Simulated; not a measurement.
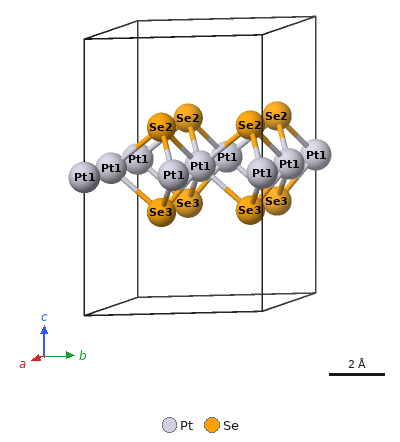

Fig. 1: The input geometry (ball-and-stick view of the 2 × 2 repeat of the cell, with the vacuum cut short, seen slightly off an axis; atoms are numbered from 1 in the order of the input). An atom can appear more than once, as a periodic image.

# PtSe$_{2}$: geometry relaxation (part 1 of 2)

- system: PtSe$_{2}$ (slab, 3 atoms in the cell)
- method: DFT PBE+D3(BJ), scalar-relativistic, plane waves, PAW, no spin polarisation

It belongs to a series of runs on one base structure; here: sheet relaxed with its cell in the plane. Figures and captions count atoms from 1; the log counts them from 0 in places.

## The input
```yaml
crystal:
  lattice:
    - [3.31752416, 0.0, 0.0]
    - [-1.65876208, 2.8730602, 0.0]
    - [0.0, 0.0, 21.1145641475]
  atoms:
    - { symbol: Pt, position: [0.0, 0.0, 0.5] }
    - { symbol: Se, position: [0.33333333, 0.66666667, 0.5737539294] }
    - { symbol: Se, position: [0.33333333, 0.66666667, 0.4262460706] }
basis:
  ecutwfc: 420.0
  fft_grid_basis: typed
kpoints:
  mp_grid: { grid: [12, 12, 1] }
hamiltonian:
  xc: pbe
  dispersion: d3bj
  pseudopotentials: { kind: paw }
scf:
  occupations: { method: gaussian, width: 0.05 }
output:
  forces: true
  eigenvalues: true
  stress: true
efield:
  axis: 3
  dipole_correction: true
  ramp_width: 0.04
relax:
  adjacent_minimum: "off"
  f_tol: 0.02
  max_steps: 60
  cell: { fix: [c, alpha, beta], stress_tol: 0.05 }
```

Hardware: 4 threads of AMD EPYC (Zen 3), 32 GiB of memory available, shared host.

Command:
```bash
dft run input.yaml --threads 4 --pin off --max-ram 8847MiB --backend cpu --events-out ev --progress --plain --runs-dir out
```

## What the program printed
```
Engine: dft, x86_64-unknown-linux-gnu
Pseudopotentials: kind: paw
Pseudopotential: Pt, paw, valence charge 18, recommended cutoff 420 eV (normal), Pt.paw
Pseudopotential: Se, paw, valence charge 16, recommended cutoff 420 eV (normal), Se.paw
Functional definition: PBE
  parameter kappa = 0.804
  parameter beta = 0.06672455060314922
  exchange = pbe_x(kappa = kappa, mu = beta*pi^2/3)
  correlation = pbe_c(beta = beta)
Crystal: 3 atoms, lattice volume = 201.252 Å³
Basis set: ecut = 420 eV, 3995 PW (Γ), exchange–correlation on 48×48×288 points (8 copies of the dense FFT grid, shifted against one another)
Bands: 30, of which v1, the nominal top of the filled ones, is band 25 counted from 1 (24 counted from 0)
Symmetry: 6 space group operations
k-points: 19 of 144 (time reversal used)
Non-local potential: Pt, projectors of the file, l = 0: 3, l = 1: 2, l = 2: 2, l = 3: 1
Non-local potential: Se, projectors of the file, l = 0: 2, l = 1: 2, l = 2: 3, l = 3: 1
PAW form: soft (Blöchl's): semilocal exchange-correlation on the pseudo side does not see the compensation charge
PAW one-centre angular grid: Pt, 590 points (default); XC on 64 Gauss nodes
PAW one-centre angular grid: Se, 590 points (default); XC on 64 Gauss nodes
Initial density: superposition of atomic densities (neutral atoms: chi_scale 0, normalization atom), corrected by the library's trained network
Initial wavefunctions: pseudopotential atomic-orbital guess
Functional: x = pbe(κ = 0.804, μ = 0.2195149727645171), c = pbe(β = 0.06672455060314922)
SCF iter   1: F=—  HF=-23461.524452 eV  |F-HF|=—  |Δ(HF+E_count)|=         —  Δρ=3.87e-3  dr2=4.29e-2  ethr=1.77e-3  p=0.000 e·Å  D=7.09e-14 V/Å  ΔV_dip=-0.00 eV  dr2_dipole=2.79e-8  V_vac-E_F(+/−)=4.61/4.61 eV  ⟨swp⟩=9.2  Hψ=2772  notcnv=0
efield: sawtooth ramp at fractional position 0.9800 (placed from the atoms, in the widest stretch of the axis that holds none; the zero of the levels goes with the place), width 0.0400; the density the first Hamiltonian is built on has a dipole p = 0.000 e·Å; the dipole correction subtracts the counter field D = 7.09e-14 V/Å, which shifts the + side's vacuum level by -0.00 eV against the − side's; the planar-averaged density in the ramp window peaks in size at 1.0e-5 e/Å³
preconditioner: auto → LDOS  [metal: Δε(μ)=0.027 eV  Ē_g=9.596 eV  σ=0.050 eV  W_gap=0.29  n_scr=14 (ndim 8)  ℏωp=12.3 eV  f_vac=0.689  D(μ)=6.42/eV (n_scr^D=58)  β→1.0]
SCF iter   2: F=—  HF=-23461.518868 eV  |F-HF|=—  |Δ(HF+E_count)|=   5.58e-3  Δρ=1.92e-3  dr2=1.49e-2  ethr=8.58e-5  p=-0.000 e·Å  D=-2.52e-6 V/Å  ΔV_dip=0.00 eV  dr2_dipole=2.05e-11  V_vac-E_F(+/−)=4.60/4.60 eV  ⟨swp⟩=2.7  Hψ=1005  notcnv=0  defer=15
SCF iter   3: F=—  HF=-23461.519318 eV  |F-HF|=—  |Δ(HF+E_count)|=   4.50e-4  Δρ=1.41e-3  dr2=6.33e-3  ethr=2.99e-5  p=0.000 e·Å  D=5.43e-7 V/Å  ΔV_dip=-0.00 eV  dr2_dipole=5.02e-10  V_vac-E_F(+/−)=4.61/4.61 eV  ⟨swp⟩=2.0  Hψ=625  notcnv=0  defer=15
SCF iter   4: F=—  HF=-23461.518725 eV  |F-HF|=—  |Δ(HF+E_count)|=   5.94e-4  Δρ=4.82e-4  dr2=1.75e-3  ethr=1.27e-5  p=0.000 e·Å  D=3.77e-8 V/Å  ΔV_dip=-0.00 eV  dr2_dipole=8.36e-13  V_vac-E_F(+/−)=4.63/4.63 eV  ⟨swp⟩=2.0  Hψ=836  notcnv=0  defer=15
SCF iter   5: F=—  HF=-23461.518563 eV  |F-HF|=—  |Δ(HF+E_count)|=   1.61e-4  Δρ=2.05e-4  dr2=1.31e-4  ethr=3.50e-6  p=0.000 e·Å  D=1.54e-6 V/Å  ΔV_dip=-0.00 eV  dr2_dipole=3.08e-10  V_vac-E_F(+/−)=4.63/4.63 eV  ⟨swp⟩=2.0  Hψ=777  notcnv=0  defer=15
SCF iter   6: F=—  HF=-23461.518599 eV  |F-HF|=—  |Δ(HF+E_count)|=   3.59e-5  Δρ=6.64e-5  dr2=5.59e-5  ethr=2.62e-7  p=0.000 e·Å  D=7.70e-7 V/Å  ΔV_dip=-0.00 eV  dr2_dipole=1.41e-12  V_vac-E_F(+/−)=4.62/4.62 eV  ⟨swp⟩=3.5  Hψ=983  notcnv=0  defer=15
SCF iter   7: F=—  HF=-23461.518582 eV  |F-HF|=—  |Δ(HF+E_count)|=   1.68e-5  Δρ=1.99e-5  dr2=2.80e-6  ethr=1.12e-7  p=0.000 e·Å  D=8.41e-7 V/Å  ΔV_dip=-0.00 eV  dr2_dipole=7.84e-11  V_vac-E_F(+/−)=4.62/4.62 eV  ⟨swp⟩=2.0  Hψ=719  notcnv=0  defer=15
SCF iter   8: F=—  HF=-23461.518582 eV  |F-HF|=—  |Δ(HF+E_count)|=   4.95e-8  Δρ=9.21e-6  dr2=2.52e-7  ethr=5.61e-9  p=0.000 e·Å  D=3.03e-7 V/Å  ΔV_dip=-0.00 eV  dr2_dipole=1.66e-12  V_vac-E_F(+/−)=4.61/4.61 eV  ⟨swp⟩=2.9  Hψ=1079  notcnv=0  defer=15
iter 9 did not close the SCF: its close was put off until two iterations running show no level that it waits for move by more than its bar (scf_convergence_deferred on its scf_iter line)
SCF iter   9: F=-23461.518582 eV  HF=-23461.518582 eV  |F-HF|=1.86e-8  |Δ(HF+E_count)|=   1.47e-7  Δρ=2.49e-6  dr2=2.64e-8  ethr=2.00e-10  p=0.000 e·Å  D=2.87e-7 V/Å  ΔV_dip=-0.00 eV  dr2_dipole=9.03e-12  V_vac-E_F(+/−)=4.61/4.61 eV  ⟨swp⟩=10.5  Hψ=2677  notcnv=0
iter 10 did not close the SCF: its close was put off until two iterations running show no level that it waits for move by more than its bar (scf_convergence_deferred on its scf_iter line)
SCF iter  10: F=-23461.518582 eV  HF=-23461.518582 eV  |F-HF|=8.14e-9  |Δ(HF+E_count)|=   2.74e-8  Δρ=6.48e-7  dr2=8.46e-10  ethr=5.28e-11  p=0.000 e·Å  D=1.19e-7 V/Å  ΔV_dip=-0.00 eV  dr2_dipole=9.65e-13  V_vac-E_F(+/−)=4.61/4.61 eV  ⟨swp⟩=3.7  Hψ=2297  notcnv=0
SCF iter  11: F=-23461.518582 eV  HF=-23461.518582 eV  |F-HF|=9.68e-10  |Δ(HF+E_count)|=   7.87e-9  Δρ=2.39e-7  dr2=8.30e-11  ethr=1.69e-12  p=0.000 e·Å  D=1.08e-7 V/Å  ΔV_dip=-0.00 eV  dr2_dipole=1.65e-12  V_vac-E_F(+/−)=4.61/4.61 eV  ⟨swp⟩=2.3  Hψ=1748  notcnv=0
SCF 1 converged in 11 iterations: F = -23461.518582 eV  dr2 = 8.30e-11
  greatest PAW one-centre occupation: 1.000 electrons in one spin orbital (limit 2), on the Pt atom at site 0 (counted from 0), in its partial waves of l = 0
relax step   1: F+E_penalty+E_count = -23461.51858237 eV  Δ(F+E_penalty+E_count) = +0.000e0 eV  max|allowed force component| = 1.503e0 eV/Å  Δτ_max = 0.0000 Å  P = +4.547 GPa  Ω = 201.252 Å³  fix = [c, alpha, beta]  reactions: c +3.721 GPa  (11 SCF iters, dr2 threshold 1.00e-7 eV, accepted)
Crystal: 3 atoms, lattice volume = 221.345 Å³
Basis set: ecut = 420 eV, 4325 PW (Γ), exchange–correlation on 48×48×288 points (8 copies of the dense FFT grid, shifted against one another)
Initial density: handed on by an earlier stage of this run
Initial wavefunctions: those handed on with the density
iter 1 solved again at ethr=1.65e-4 eV; its pass at ethr=3.10e-3 eV (dr2=8.25e-2 eV) is discarded
SCF iter   1: F=—  HF=-23461.841039 eV  |F-HF|=—  |Δ(HF+E_count)|=         —  Δρ=4.66e-3  dr2=8.38e-2  ethr=1.65e-4  p=0.000 e·Å  D=1.08e-7 V/Å  ΔV_dip=-0.00 eV  dr2_dipole=2.51e-12  V_vac-E_F(+/−)=4.88/4.88 eV  ⟨swp⟩=1.9  Hψ=3645  notcnv=0
efield: sawtooth ramp at fractional position 0.9800 (handed on by an earlier solve), width 0.0400; the density the first Hamiltonian is built on has a dipole p = 0.000 e·Å; the dipole correction subtracts the counter field D = 1.08e-7 V/Å, which shifts the + side's vacuum level by -0.00 eV against the − side's; the planar-averaged density in the ramp window peaks in size at 1.3e-5 e/Å³
preconditioner: auto → LDOS  [metal: Δε(μ)=0.007 eV  Ē_g=8.855 eV  σ=0.050 eV  W_gap=0.08  n_scr=32 (ndim 8)  ℏωp=11.7 eV  f_vac=0.683  D(μ)=5.50/eV (n_scr^D=32)  β→1.0]
SCF iter   2: F=—  HF=-23461.831201 eV  |F-HF|=—  |Δ(HF+E_count)|=   9.84e-3  Δρ=2.38e-3  dr2=1.94e-2  ethr=1.65e-4  p=0.000 e·Å  D=3.07e-7 V/Å  ΔV_dip=-0.00 eV  dr2_dipole=3.51e-12  V_vac-E_F(+/−)=4.84/4.84 eV  ⟨swp⟩=3.3  Hψ=982  notcnv=0
SCF iter   3: F=—  HF=-23461.831891 eV  |F-HF|=—  |Δ(HF+E_count)|=   6.90e-4  Δρ=1.28e-3  dr2=1.24e-2  ethr=3.88e-5  p=-0.000 e·Å  D=-1.17e-7 V/Å  ΔV_dip=0.00 eV  dr2_dipole=2.05e-10  V_vac-E_F(+/−)=4.82/4.82 eV  ⟨swp⟩=2.1  Hψ=1066  notcnv=0
SCF iter   4: F=—  HF=-23461.829954 eV  |F-HF|=—  |Δ(HF+E_count)|=   1.94e-3  Δρ=5.41e-4  dr2=1.20e-3  ethr=2.48e-5  p=-0.000 e·Å  D=-1.20e-7 V/Å  ΔV_dip=0.00 eV  dr2_dipole=2.24e-11  V_vac-E_F(+/−)=4.80/4.80 eV  ⟨swp⟩=3.0  Hψ=1064  notcnv=0
SCF iter   5: F=—  HF=-23461.830033 eV  |F-HF|=—  |Δ(HF+E_count)|=   7.82e-5  Δρ=1.48e-4  dr2=1.22e-4  ethr=2.39e-6  p=-0.000 e·Å  D=-5.80e-8 V/Å  ΔV_dip=0.00 eV  dr2_dipole=1.96e-12  V_vac-E_F(+/−)=4.79/4.79 eV  ⟨swp⟩=2.5  Hψ=925  notcnv=0
SCF iter   6: F=—  HF=-23461.829991 eV  |F-HF|=—  |Δ(HF+E_count)|=   4.11e-5  Δρ=3.77e-5  dr2=3.14e-6  ethr=2.44e-7  p=-0.000 e·Å  D=-7.35e-8 V/Å  ΔV_dip=0.00 eV  dr2_dipole=1.51e-12  V_vac-E_F(+/−)=4.79/4.79 eV  ⟨swp⟩=2.5  Hψ=1039  notcnv=0  defer=6
SCF iter   7: F=—  HF=-23461.829995 eV  |F-HF|=—  |Δ(HF+E_count)|=   3.28e-6  Δρ=1.34e-5  dr2=3.87e-7  ethr=6.28e-9  p=0.000 e·Å  D=4.67e-8 V/Å  ΔV_dip=-0.00 eV  dr2_dipole=5.06e-13  V_vac-E_F(+/−)=4.79/4.79 eV  ⟨swp⟩=2.0  Hψ=966  notcnv=0  defer=6
SCF iter   8: F=-23461.829995 eV  HF=-23461.829995 eV  |F-HF|=1.04e-8  |Δ(HF+E_count)|=   2.49e-7  Δρ=3.69e-6  dr2=7.03e-8  ethr=6.00e-10  p=-0.000 e·Å  D=-2.05e-8 V/Å  ΔV_dip=0.00 eV  dr2_dipole=3.40e-13  V_vac-E_F(+/−)=4.79/4.79 eV  ⟨swp⟩=8.9  Hψ=2734  notcnv=0
SCF 2 converged in 8 iterations: F = -23461.829995 eV  dr2 = 7.03e-8
relax step   2: F+E_penalty+E_count = -23461.82999498 eV  Δ(F+E_penalty+E_count) = -3.114e-1 eV  max|allowed force component| = 6.180e-1 eV/Å  Δτ_max = 0.0637 Å  P = -0.598 GPa  Ω = 221.345 Å³  energy of the carried Pulay correction = -1.258e-3 eV  fix = [c, alpha, beta]  reactions: c -1.454 GPa  (8 SCF iters, dr2 threshold 3.00e-7 eV, accepted)
Crystal: 3 atoms, lattice volume = 231.377 Å³
Basis set: ecut = 420 eV, 4493 PW (Γ), exchange–correlation on 48×48×288 points (8 copies of the dense FFT grid, shifted against one another)
iter 1 solved again at ethr=3.57e-5 eV; its pass at ethr=3.10e-3 eV (dr2=1.78e-2 eV) is discarded
SCF iter   1: F=—  HF=-23461.907861 eV  |F-HF|=—  |Δ(HF+E_count)|=         —  Δρ=3.00e-3  dr2=1.86e-2  ethr=3.57e-5  p=-0.000 e·Å  D=-2.05e-8 V/Å  ΔV_dip=0.00 eV  dr2_dipole=1.94e-11  V_vac-E_F(+/−)=4.77/4.77 eV  ⟨swp⟩=2.0  Hψ=3584  notcnv=0
efield: sawtooth ramp at fractional position 0.9800 (handed on by an earlier solve), width 0.0400; the density the first Hamiltonian is built on has a dipole p = -0.000 e·Å; the dipole correction subtracts the counter field D = -2.05e-8 V/Å, which shifts the + side's vacuum level by +0.00 eV against the − side's; the planar-averaged density in the ramp window peaks in size at 1.1e-5 e/Å³
preconditioner: auto → LDOS  [insulator: Δε(μ)=0.107 eV  Ē_g=8.942 eV  σ=0.050 eV  W_gap=0.64  n_scr=32 (ndim 8)  ℏωp=11.5 eV  f_vac=0.694  D(μ)=1.84/eV (n_scr^D=8)  ε∞_Penn≈2.6  β→1.0]
SCF iter   2: F=—  HF=-23461.904492 eV  |F-HF|=—  |Δ(HF+E_count)|=   3.37e-3  Δρ=9.48e-4  dr2=4.22e-3  ethr=3.57e-5  p=-0.000 e·Å  D=-4.00e-7 V/Å  ΔV_dip=0.00 eV  dr2_dipole=8.04e-11  V_vac-E_F(+/−)=4.75/4.75 eV  ⟨swp⟩=2.7  Hψ=888  notcnv=0
SCF iter   3: F=—  HF=-23461.904803 eV  |F-HF|=—  |Δ(HF+E_count)|=   3.11e-4  Δρ=4.50e-4  dr2=8.22e-4  ethr=8.45e-6  p=-0.000 e·Å  D=-1.67e-8 V/Å  ΔV_dip=0.00 eV  dr2_dipole=2.10e-11  V_vac-E_F(+/−)=4.73/4.73 eV  ⟨swp⟩=2.4  Hψ=966  notcnv=0
SCF iter   4: F=—  HF=-23461.904839 eV  |F-HF|=—  |Δ(HF+E_count)|=   3.52e-5  Δρ=1.54e-4  dr2=7.91e-5  ethr=1.64e-6  p=-0.000 e·Å  D=-5.36e-8 V/Å  ΔV_dip=0.00 eV  dr2_dipole=4.53e-13  V_vac-E_F(+/−)=4.74/4.74 eV  ⟨swp⟩=2.0  Hψ=818  notcnv=0
SCF iter   5: F=—  HF=-23461.904872 eV  |F-HF|=—  |Δ(HF+E_count)|=   3.29e-5  Δρ=2.92e-5  dr2=2.50e-6  ethr=1.58e-7  p=-0.000 e·Å  D=-3.61e-8 V/Å  ΔV_dip=0.00 eV  dr2_dipole=4.42e-13  V_vac-E_F(+/−)=4.74/4.74 eV  ⟨swp⟩=3.0  Hψ=1077  notcnv=0
SCF iter   6: F=-23461.904875 eV  HF=-23461.904875 eV  |F-HF|=5.87e-8  |Δ(HF+E_count)|=   3.61e-6  Δρ=6.27e-6  dr2=1.15e-7  ethr=6.00e-10  p=-0.000 e·Å  D=-3.45e-8 V/Å  ΔV_dip=0.00 eV  dr2_dipole=2.85e-14  V_vac-E_F(+/−)=4.74/4.74 eV  ⟨swp⟩=10.6  Hψ=3266  notcnv=0
SCF 3 converged in 6 iterations: F = -23461.904875 eV  dr2 = 1.15e-7
relax step   3: F+E_penalty+E_count = -23461.90487520 eV  Δ(F+E_penalty+E_count) = -7.488e-2 eV  max|allowed force component| = 2.027e-1 eV/Å  Δτ_max = 0.0952 Å  P = -0.186 GPa  Ω = 231.377 Å³  energy of the carried Pulay correction = -1.843e-3 eV  fix = [c, alpha, beta]  reactions: c -0.433 GPa  (6 SCF iters, dr2 threshold 3.00e-7 eV, accepted)
Crystal: 3 atoms, lattice volume = 236.173 Å³
Basis set: ecut = 420 eV, 4547 PW (Γ), exchange–correlation on 48×48×288 points (8 copies of the dense FFT grid, shifted against one another)
iter 1 solved again at ethr=1.04e-5 eV; its pass at ethr=3.10e-3 eV (dr2=5.18e-3 eV) is discarded
SCF iter   1: F=—  HF=-23461.910723 eV  |F-HF|=—  |Δ(HF+E_count)|=         —  Δρ=1.69e-3  dr2=6.03e-3  ethr=1.04e-5  p=-0.000 e·Å  D=-3.45e-8 V/Å  ΔV_dip=0.00 eV  dr2_dipole=3.63e-15  V_vac-E_F(+/−)=4.69/4.69 eV  ⟨swp⟩=2.0  Hψ=3528  notcnv=0
efield: sawtooth ramp at fractional position 0.9800 (handed on by an earlier solve), width 0.0400; the density the first Hamiltonian is built on has a dipole p = -0.000 e·Å; the dipole correction subtracts the counter field D = -3.45e-8 V/Å, which shifts the + side's vacuum level by +0.00 eV against the − side's; the planar-averaged density in the ramp window peaks in size at 1.2e-5 e/Å³
preconditioner: auto → LDOS  [insulator: Δε(μ)=0.065 eV  Ē_g=8.973 eV  σ=0.050 eV  W_gap=0.57  n_scr=44 (ndim 8)  ℏωp=11.3 eV  f_vac=0.698  D(μ)=1.40/eV (n_scr^D=6)  ε∞_Penn≈2.6  β→1.0]
SCF iter   2: F=—  HF=-23461.909575 eV  |F-HF|=—  |Δ(HF+E_count)|=   1.15e-3  Δρ=3.40e-4  dr2=4.83e-4  ethr=1.04e-5  p=0.000 e·Å  D=4.85e-8 V/Å  ΔV_dip=-0.00 eV  dr2_dipole=1.64e-13  V_vac-E_F(+/−)=4.70/4.70 eV  ⟨swp⟩=2.3  Hψ=844  notcnv=0
SCF iter   3: F=—  HF=-23461.909847 eV  |F-HF|=—  |Δ(HF+E_count)|=   2.72e-4  Δρ=2.00e-4  dr2=2.51e-4  ethr=9.65e-7  p=-0.000 e·Å  D=-4.08e-8 V/Å  ΔV_dip=0.00 eV  dr2_dipole=7.42e-13  V_vac-E_F(+/−)=4.69/4.69 eV  ⟨swp⟩=2.0  Hψ=1059  notcnv=0
SCF iter   4: F=—  HF=-23461.909766 eV  |F-HF|=—  |Δ(HF+E_count)|=   8.11e-5  Δρ=5.24e-5  dr2=1.27e-5  ethr=5.03e-7  p=-0.000 e·Å  D=-3.90e-8 V/Å  ΔV_dip=0.00 eV  dr2_dipole=5.26e-14  V_vac-E_F(+/−)=4.69/4.69 eV  ⟨swp⟩=2.7  Hψ=958  notcnv=0
SCF iter   5: F=—  HF=-23461.909765 eV  |F-HF|=—  |Δ(HF+E_count)|=   9.65e-7  Δρ=7.28e-6  dr2=3.52e-7  ethr=2.54e-8  p=-0.000 e·Å  D=-2.15e-8 V/Å  ΔV_dip=0.00 eV  dr2_dipole=1.00e-13  V_vac-E_F(+/−)=4.69/4.69 eV  ⟨swp⟩=2.1  Hψ=1005  notcnv=0
SCF iter   6: F=-23461.909766 eV  HF=-23461.909766 eV  |F-HF|=1.15e-8  |Δ(HF+E_count)|=   1.25e-6  Δρ=2.58e-6  dr2=3.41e-8  ethr=6.00e-10  p=-0.000 e·Å  D=-1.52e-8 V/Å  ΔV_dip=0.00 eV  dr2_dipole=1.53e-13  V_vac-E_F(+/−)=4.69/4.69 eV  ⟨swp⟩=9.1  Hψ=2924  notcnv=0
SCF 4 converged in 6 iterations: F = -23461.909766 eV  dr2 = 3.41e-8
relax step   4: F+E_penalty+E_count = -23461.90976615 eV  Δ(F+E_penalty+E_count) = -4.891e-3 eV  max|allowed force component| = 6.704e-2 eV/Å  Δτ_max = 0.0455 Å  P = +0.029 GPa  Ω = 236.173 Å³  energy of the carried Pulay correction = -2.113e-3 eV  fix = [c, alpha, beta]  reactions: c +0.128 GPa  (6 SCF iters, dr2 threshold 3.00e-7 eV, accepted)
Crystal: 3 atoms, lattice volume = 234.797 Å³
Basis set: ecut = 420 eV, 4529 PW (Γ), exchange–correlation on 48×48×288 points (8 copies of the dense FFT grid, shifted against one another)
iter 1 solved again at ethr=8.90e-7 eV; its pass at ethr=3.10e-3 eV (dr2=4.45e-4 eV) is discarded
```

The run behind this (3 atoms in its input) took 25 s of wall time on 4 threads of AMD EPYC 7R43 (Zen 3). The machine was shared, so the time is rough. The program was a development build.
